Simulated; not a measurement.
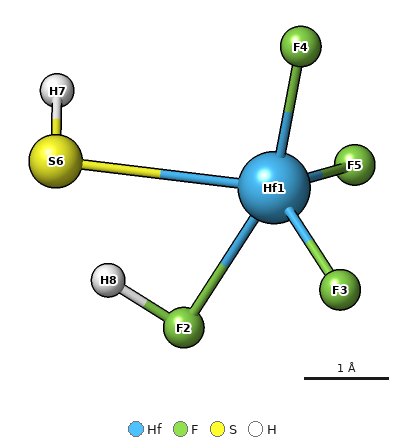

Figure 1. The starting structure (ball-and-stick view, seen at a tilt; atoms are numbered from 1 in the order of the input). Sticks mark near contacts.

**Molecular dynamics, with input and output: HfH2SF4 (part 1 of 3)**

System: HfH2SF4.
Method: RKS PBE/def2-SVP.

It belongs to a series of runs on one base structure; here: dynamics from the highest image of the converged band. Figures and captions count atoms from 1; the log counts them from 0 in places.

The input
```yaml
crystal:
  periodic: [false, false, false]
  atoms:
    - { symbol: Hf, position_ang: [-0.352613, 0.052361, -0.135702] }
    - { symbol: F, position_ang: [-0.288733, -1.060838, 1.80503] }
    - { symbol: F, position_ang: [1.328152, 0.877704, 0.248747] }
    - { symbol: F, position_ang: [-1.013167, 1.13034, -1.571346] }
    - { symbol: F, position_ang: [-0.263633, -1.636558, -1.026787] }
    - { symbol: S, position_ang: [-2.408645, 0.607858, 1.41414] }
    - { symbol: H, position_ang: [-3.226259, -0.267955, 0.758907] }
    - { symbol: H, position_ang: [-1.244502, -0.575712, 2.011308] }
basis:
  gaussian: { orbitals: def2-SVP }
hamiltonian:
  xc: pbe
md:
  timestep: 0.5
  n_steps: 200
  ensemble: nve
  temperature: 300.0
  initial_velocities: maxwell_boltzmann
  seed: 7599
```

Hardware: 4 threads of Intel Xeon (Granite Rapids), 32 GiB of memory available, shared host.

Run as:
```bash
dft run input.yaml --threads 4 --pin off --max-ram 5120MiB --backend cpu --events-out ev --progress --plain --runs-dir out
```

Log
```
Engine: dft, x86_64-unknown-linux-gnu
Functional definition: PBE
  parameter kappa = 0.804
  parameter beta = 0.06672455060314922
  exchange = pbe_x(kappa = kappa, mu = beta*pi^2/3)
  correlation = pbe_c(beta = beta)
1227 factors; their error is unknown
mean field evaluation 1: about -23018.0200 eV, gradient 6.6e1 eV
mean field evaluation 2: about -22942.3592 eV, gradient 2.3e2 eV
mean field evaluation 4: about -23024.6243 eV, gradient 1.5e1 eV
mean field evaluation 8: about -23024.9660 eV, gradient 1.4e-1 eV
mean field evaluation 16: about -23024.8632 eV, gradient 2.2e-3 eV
mean field -23024.86321250 eV, -846.1481162465 hartree, gradient 3.8e-5 eV, S^2 0.000000; 0 other end points of the search recorded, 0 dependent functions left out
the calculation of the forces begins
reference -23024.86328680 eV, -846.1481189769 hartree; 33, 33 occupied and 83, 83 virtual orbitals, 1227 factors
md step     0: t =     0.00 fs  T =   300.0 K  F+E_penalty+E_count = -23024.86321250 eV  E_kin = 0.232668 eV  conserved = -23024.63054450 eV  (30 SCF iters)
these checks for a lower state are left out or cut short: starts, cluster_reference, orbital_swaps, neighbouring_geometries, increment
1227 factors; their error is unknown
mean field -23024.86261802 eV, -846.1480943998 hartree, gradient 9.9e-6 eV, S^2 0.000000; 0 other end points of the search recorded, 0 dependent functions left out
the calculation of the forces begins
reference -23024.86269228 eV, -846.1480971290 hartree; 33, 33 occupied and 83, 83 virtual orbitals, 1227 factors
md step     1: t =     0.50 fs  T =   299.2 K  F+E_penalty+E_count = -23024.86261802 eV  E_kin = 0.232074 eV  conserved = -23024.63054421 eV  (33 SCF iters)
[... from here on the SCF iterations and repeated set-up lines of each step are left out, up to the last step ...]
md step     2: t =     1.00 fs  T =   296.8 K  F+E_penalty+E_count = -23024.86069150 eV  E_kin = 0.230151 eV  conserved = -23024.63054067 eV  (33 SCF iters)
md step     3: t =     1.50 fs  T =   292.6 K  F+E_penalty+E_count = -23024.85749328 eV  E_kin = 0.226959 eV  conserved = -23024.63053415 eV  (32 SCF iters)
md step     4: t =     2.00 fs  T =   287.0 K  F+E_penalty+E_count = -23024.85313100 eV  E_kin = 0.222606 eV  conserved = -23024.63052519 eV  (33 SCF iters)
md step     5: t =     2.50 fs  T =   280.1 K  F+E_penalty+E_count = -23024.84775121 eV  E_kin = 0.217237 eV  conserved = -23024.63051443 eV  (33 SCF iters)
md step     6: t =     3.00 fs  T =   272.1 K  F+E_penalty+E_count = -23024.84152898 eV  E_kin = 0.211026 eV  conserved = -23024.63050255 eV  (31 SCF iters)
md step     7: t =     3.50 fs  T =   263.3 K  F+E_penalty+E_count = -23024.83465726 eV  E_kin = 0.204167 eV  conserved = -23024.63049013 eV  (32 SCF iters)
md step     8: t =     4.00 fs  T =   253.8 K  F+E_penalty+E_count = -23024.82733762 eV  E_kin = 0.196860 eV  conserved = -23024.63047758 eV  (31 SCF iters)
md step     9: t =     4.50 fs  T =   244.1 K  F+E_penalty+E_count = -23024.81977305 eV  E_kin = 0.189308 eV  conserved = -23024.63046531 eV  (32 SCF iters)
md step    10: t =     5.00 fs  T =   234.3 K  F+E_penalty+E_count = -23024.81216245 eV  E_kin = 0.181709 eV  conserved = -23024.63045352 eV  (32 SCF iters)
md step    11: t =     5.50 fs  T =   224.7 K  F+E_penalty+E_count = -23024.80469666 eV  E_kin = 0.174254 eV  conserved = -23024.63044244 eV  (32 SCF iters)
md step    12: t =     6.00 fs  T =   215.5 K  F+E_penalty+E_count = -23024.79755463 eV  E_kin = 0.167122 eV  conserved = -23024.63043237 eV  (32 SCF iters)
md step    13: t =     6.50 fs  T =   206.9 K  F+E_penalty+E_count = -23024.79089899 eV  E_kin = 0.160475 eV  conserved = -23024.63042361 eV  (32 SCF iters)
md step    14: t =     7.00 fs  T =   199.2 K  F+E_penalty+E_count = -23024.78487077 eV  E_kin = 0.154454 eV  conserved = -23024.63041657 eV  (33 SCF iters)
md step    15: t =     7.50 fs  T =   192.3 K  F+E_penalty+E_count = -23024.77958339 eV  E_kin = 0.149172 eV  conserved = -23024.63041161 eV  (32 SCF iters)
md step    16: t =     8.00 fs  T =   186.6 K  F+E_penalty+E_count = -23024.77511692 eV  E_kin = 0.144708 eV  conserved = -23024.63040902 eV  (32 SCF iters)
md step    17: t =     8.50 fs  T =   181.9 K  F+E_penalty+E_count = -23024.77151363 eV  E_kin = 0.141105 eV  conserved = -23024.63040894 eV  (33 SCF iters)
md step    18: t =     9.00 fs  T =   178.4 K  F+E_penalty+E_count = -23024.76877598 eV  E_kin = 0.138365 eV  conserved = -23024.63041120 eV  (54 SCF iters)
md step    19: t =     9.50 fs  T =   175.9 K  F+E_penalty+E_count = -23024.76686851 eV  E_kin = 0.136453 eV  conserved = -23024.63041551 eV  (32 SCF iters)
md step    20: t =    10.00 fs  T =   174.5 K  F+E_penalty+E_count = -23024.76572308 eV  E_kin = 0.135302 eV  conserved = -23024.63042128 eV  (33 SCF iters)
md step    21: t =    10.50 fs  T =   173.8 K  F+E_penalty+E_count = -23024.76524804 eV  E_kin = 0.134820 eV  conserved = -23024.63042777 eV  (32 SCF iters)
md step    22: t =    11.00 fs  T =   173.9 K  F+E_penalty+E_count = -23024.76533979 eV  E_kin = 0.134906 eV  conserved = -23024.63043419 eV  (32 SCF iters)
md step    23: t =    11.50 fs  T =   174.7 K  F+E_penalty+E_count = -23024.76589499 eV  E_kin = 0.135455 eV  conserved = -23024.63043987 eV  (32 SCF iters)
md step    24: t =    12.00 fs  T =   175.8 K  F+E_penalty+E_count = -23024.76682141 eV  E_kin = 0.136377 eV  conserved = -23024.63044433 eV  (32 SCF iters)
md step    25: t =    12.50 fs  T =   177.4 K  F+E_penalty+E_count = -23024.76804518 eV  E_kin = 0.137598 eV  conserved = -23024.63044749 eV  (32 SCF iters)
md step    26: t =    13.00 fs  T =   179.3 K  F+E_penalty+E_count = -23024.76951264 eV  E_kin = 0.139063 eV  conserved = -23024.63044961 eV  (32 SCF iters)
md step    27: t =    13.50 fs  T =   181.5 K  F+E_penalty+E_count = -23024.77118645 eV  E_kin = 0.140735 eV  conserved = -23024.63045133 eV  (32 SCF iters)
md step    28: t =    14.00 fs  T =   183.8 K  F+E_penalty+E_count = -23024.77303637 eV  E_kin = 0.142583 eV  conserved = -23024.63045339 eV  (32 SCF iters)
md step    29: t =    14.50 fs  T =   186.4 K  F+E_penalty+E_count = -23024.77502728 eV  E_kin = 0.144571 eV  conserved = -23024.63045663 eV  (32 SCF iters)
md step    30: t =    15.00 fs  T =   189.1 K  F+E_penalty+E_count = -23024.77710704 eV  E_kin = 0.146645 eV  conserved = -23024.63046160 eV  (32 SCF iters)
md step    31: t =    15.50 fs  T =   191.8 K  F+E_penalty+E_count = -23024.77919794 eV  E_kin = 0.148730 eV  conserved = -23024.63046842 eV  (32 SCF iters)
md step    32: t =    16.00 fs  T =   194.3 K  F+E_penalty+E_count = -23024.78119451 eV  E_kin = 0.150718 eV  conserved = -23024.63047680 eV  (32 SCF iters)
md step    33: t =    16.50 fs  T =   196.6 K  F+E_penalty+E_count = -23024.78296836 eV  E_kin = 0.152482 eV  conserved = -23024.63048592 eV  (32 SCF iters)
md step    34: t =    17.00 fs  T =   198.4 K  F+E_penalty+E_count = -23024.78438038 eV  E_kin = 0.153886 eV  conserved = -23024.63049467 eV  (33 SCF iters)
md step    35: t =    17.50 fs  T =   199.6 K  F+E_penalty+E_count = -23024.78529734 eV  E_kin = 0.154795 eV  conserved = -23024.63050187 eV  (33 SCF iters)
md step    36: t =    18.00 fs  T =   200.0 K  F+E_penalty+E_count = -23024.78560996 eV  E_kin = 0.155103 eV  conserved = -23024.63050648 eV  (33 SCF iters)
md step    37: t =    18.50 fs  T =   199.5 K  F+E_penalty+E_count = -23024.78524887 eV  E_kin = 0.154741 eV  conserved = -23024.63050779 eV  (31 SCF iters)
md step    38: t =    19.00 fs  T =   198.2 K  F+E_penalty+E_count = -23024.78419546 eV  E_kin = 0.153690 eV  conserved = -23024.63050556 eV  (31 SCF iters)
md step    39: t =    19.50 fs  T =   196.0 K  F+E_penalty+E_count = -23024.78248583 eV  E_kin = 0.151986 eV  conserved = -23024.63049994 eV  (31 SCF iters)
md step    40: t =    20.00 fs  T =   193.0 K  F+E_penalty+E_count = -23024.78020776 eV  E_kin = 0.149716 eV  conserved = -23024.63049165 eV  (33 SCF iters)
md step    41: t =    20.50 fs  T =   189.6 K  F+E_penalty+E_count = -23024.77749086 eV  E_kin = 0.147009 eV  conserved = -23024.63048156 eV  (33 SCF iters)
md step    42: t =    21.00 fs  T =   185.7 K  F+E_penalty+E_count = -23024.77449267 eV  E_kin = 0.144022 eV  conserved = -23024.63047072 eV  (32 SCF iters)
md step    43: t =    21.50 fs  T =   181.7 K  F+E_penalty+E_count = -23024.77138249 eV  E_kin = 0.140922 eV  conserved = -23024.63046039 eV  (33 SCF iters)
md step    44: t =    22.00 fs  T =   177.8 K  F+E_penalty+E_count = -23024.76832433 eV  E_kin = 0.137873 eV  conserved = -23024.63045103 eV  (32 SCF iters)
md step    45: t =    22.50 fs  T =   174.1 K  F+E_penalty+E_count = -23024.76546418 eV  E_kin = 0.135021 eV  conserved = -23024.63044352 eV  (33 SCF iters)
md step    46: t =    23.00 fs  T =   170.8 K  F+E_penalty+E_count = -23024.76291916 eV  E_kin = 0.132480 eV  conserved = -23024.63043876 eV  (32 SCF iters)
md step    47: t =    23.50 fs  T =   168.1 K  F+E_penalty+E_count = -23024.76076966 eV  E_kin = 0.130334 eV  conserved = -23024.63043584 eV  (32 SCF iters)
md step    48: t =    24.00 fs  T =   165.8 K  F+E_penalty+E_count = -23024.75906064 eV  E_kin = 0.128625 eV  conserved = -23024.63043514 eV  (33 SCF iters)
md step    49: t =    24.50 fs  T =   164.2 K  F+E_penalty+E_count = -23024.75780144 eV  E_kin = 0.127365 eV  conserved = -23024.63043640 eV  (33 SCF iters)
md step    50: t =    25.00 fs  T =   163.1 K  F+E_penalty+E_count = -23024.75697080 eV  E_kin = 0.126532 eV  conserved = -23024.63043922 eV  (33 SCF iters)
md step    51: t =    25.50 fs  T =   162.6 K  F+E_penalty+E_count = -23024.75652258 eV  E_kin = 0.126079 eV  conserved = -23024.63044327 eV  (32 SCF iters)
md step    52: t =    26.00 fs  T =   162.4 K  F+E_penalty+E_count = -23024.75639108 eV  E_kin = 0.125943 eV  conserved = -23024.63044828 eV  (54 SCF iters)
md step    53: t =    26.50 fs  T =   162.5 K  F+E_penalty+E_count = -23024.75649515 eV  E_kin = 0.126041 eV  conserved = -23024.63045412 eV  (32 SCF iters)
md step    54: t =    27.00 fs  T =   162.8 K  F+E_penalty+E_count = -23024.75674056 eV  E_kin = 0.126280 eV  conserved = -23024.63046071 eV  (33 SCF iters)
md step    55: t =    27.50 fs  T =   163.2 K  F+E_penalty+E_count = -23024.75702102 eV  E_kin = 0.126553 eV  conserved = -23024.63046800 eV  (33 SCF iters)
md step    56: t =    28.00 fs  T =   163.4 K  F+E_penalty+E_count = -23024.75721879 eV  E_kin = 0.126743 eV  conserved = -23024.63047594 eV  (32 SCF iters)
md step    57: t =    28.50 fs  T =   163.4 K  F+E_penalty+E_count = -23024.75720618 eV  E_kin = 0.126722 eV  conserved = -23024.63048430 eV  (32 SCF iters)
md step    58: t =    29.00 fs  T =   162.9 K  F+E_penalty+E_count = -23024.75684940 eV  E_kin = 0.126357 eV  conserved = -23024.63049263 eV  (33 SCF iters)
md step    59: t =    29.50 fs  T =   161.8 K  F+E_penalty+E_count = -23024.75601532 eV  E_kin = 0.125515 eV  conserved = -23024.63050033 eV  (32 SCF iters)
md step    60: t =    30.00 fs  T =   160.0 K  F+E_penalty+E_count = -23024.75458117 eV  E_kin = 0.124074 eV  conserved = -23024.63050669 eV  (33 SCF iters)
md step    61: t =    30.50 fs  T =   157.2 K  F+E_penalty+E_count = -23024.75244589 eV  E_kin = 0.121935 eV  conserved = -23024.63051099 eV  (33 SCF iters)
md step    62: t =    31.00 fs  T =   153.5 K  F+E_penalty+E_count = -23024.74954158 eV  E_kin = 0.119029 eV  conserved = -23024.63051265 eV  (33 SCF iters)
md step    63: t =    31.50 fs  T =   148.7 K  F+E_penalty+E_count = -23024.74584280 eV  E_kin = 0.115332 eV  conserved = -23024.63051125 eV  (33 SCF iters)
md step    64: t =    32.00 fs  T =   142.9 K  F+E_penalty+E_count = -23024.74137240 eV  E_kin = 0.110866 eV  conserved = -23024.63050678 eV  (33 SCF iters)
md step    65: t =    32.50 fs  T =   136.3 K  F+E_penalty+E_count = -23024.73620230 eV  E_kin = 0.105703 eV  conserved = -23024.63049947 eV  (32 SCF iters)
md step    66: t =    33.00 fs  T =   128.9 K  F+E_penalty+E_count = -23024.73044958 eV  E_kin = 0.099960 eV  conserved = -23024.63048984 eV  (33 SCF iters)
md step    67: t =    33.50 fs  T =   120.9 K  F+E_penalty+E_count = -23024.72426836 eV  E_kin = 0.093790 eV  conserved = -23024.63047857 eV  (32 SCF iters)
md step    68: t =    34.00 fs  T =   112.7 K  F+E_penalty+E_count = -23024.71783886 eV  E_kin = 0.087372 eV  conserved = -23024.63046641 eV  (32 SCF iters)
md step    69: t =    34.50 fs  T =   104.3 K  F+E_penalty+E_count = -23024.71135541 eV  E_kin = 0.080901 eV  conserved = -23024.63045408 eV  (32 SCF iters)
md step    70: t =    35.00 fs  T =    96.2 K  F+E_penalty+E_count = -23024.70501488 eV  E_kin = 0.074573 eV  conserved = -23024.63044220 eV  (33 SCF iters)
md step    71: t =    35.50 fs  T =    88.4 K  F+E_penalty+E_count = -23024.69900707 eV  E_kin = 0.068576 eV  conserved = -23024.63043119 eV  (33 SCF iters)
md step    72: t =    36.00 fs  T =    81.3 K  F+E_penalty+E_count = -23024.69350775 eV  E_kin = 0.063086 eV  conserved = -23024.63042129 eV  (33 SCF iters)
md step    73: t =    36.50 fs  T =    75.1 K  F+E_penalty+E_count = -23024.68867473 eV  E_kin = 0.058262 eV  conserved = -23024.63041260 eV  (33 SCF iters)
md step    74: t =    37.00 fs  T =    69.9 K  F+E_penalty+E_count = -23024.68464660 eV  E_kin = 0.054242 eV  conserved = -23024.63040505 eV  (33 SCF iters)
md step    75: t =    37.50 fs  T =    65.9 K  F+E_penalty+E_count = -23024.68154322 eV  E_kin = 0.051145 eV  conserved = -23024.63039853 eV  (33 SCF iters)
md step    76: t =    38.00 fs  T =    63.3 K  F+E_penalty+E_count = -23024.67946716 eV  E_kin = 0.049074 eV  conserved = -23024.63039326 eV  (33 SCF iters)
md step    77: t =    38.50 fs  T =    62.0 K  F+E_penalty+E_count = -23024.67850338 eV  E_kin = 0.048114 eV  conserved = -23024.63038910 eV  (33 SCF iters)
md step    78: t =    39.00 fs  T =    62.3 K  F+E_penalty+E_count = -23024.67871835 eV  E_kin = 0.048332 eV  conserved = -23024.63038634 eV  (33 SCF iters)
md step    79: t =    39.50 fs  T =    64.2 K  F+E_penalty+E_count = -23024.68015574 eV  E_kin = 0.049771 eV  conserved = -23024.63038523 eV  (33 SCF iters)
md step    80: t =    40.00 fs  T =    67.6 K  F+E_penalty+E_count = -23024.68283080 eV  E_kin = 0.052444 eV  conserved = -23024.63038660 eV  (33 SCF iters)
md step    81: t =    40.50 fs  T =    72.6 K  F+E_penalty+E_count = -23024.68672180 eV  E_kin = 0.056331 eV  conserved = -23024.63039077 eV  (33 SCF iters)
md step    82: t =    41.00 fs  T =    79.1 K  F+E_penalty+E_count = -23024.69176365 eV  E_kin = 0.061366 eV  conserved = -23024.63039803 eV  (32 SCF iters)
md step    83: t =    41.50 fs  T =    86.9 K  F+E_penalty+E_count = -23024.69784318 eV  E_kin = 0.067435 eV  conserved = -23024.63040841 eV  (33 SCF iters)
md step    84: t =    42.00 fs  T =    95.9 K  F+E_penalty+E_count = -23024.70479895 eV  E_kin = 0.074377 eV  conserved = -23024.63042158 eV  (33 SCF iters)
md step    85: t =    42.50 fs  T =   105.7 K  F+E_penalty+E_count = -23024.71242653 eV  E_kin = 0.081990 eV  conserved = -23024.63043697 eV  (54 SCF iters)
md step    86: t =    43.00 fs  T =   116.1 K  F+E_penalty+E_count = -23024.72048894 eV  E_kin = 0.090035 eV  conserved = -23024.63045364 eV  (33 SCF iters)
md step    87: t =    43.50 fs  T =   126.7 K  F+E_penalty+E_count = -23024.72873138 eV  E_kin = 0.098261 eV  conserved = -23024.63047028 eV  (33 SCF iters)
md step    88: t =    44.00 fs  T =   137.2 K  F+E_penalty+E_count = -23024.73689898 eV  E_kin = 0.106413 eV  conserved = -23024.63048591 eV  (32 SCF iters)
md step    89: t =    44.50 fs  T =   147.3 K  F+E_penalty+E_count = -23024.74475361 eV  E_kin = 0.114254 eV  conserved = -23024.63049949 eV  (32 SCF iters)
```

Cost: the PBE/def2-SVP dynamics run behind this (8 atoms in its input) took 2.3 min of wall time on 4 threads of Intel Xeon 6975P-C (Granite Rapids). The machine was shared, so the time is rough. The program was a development build.
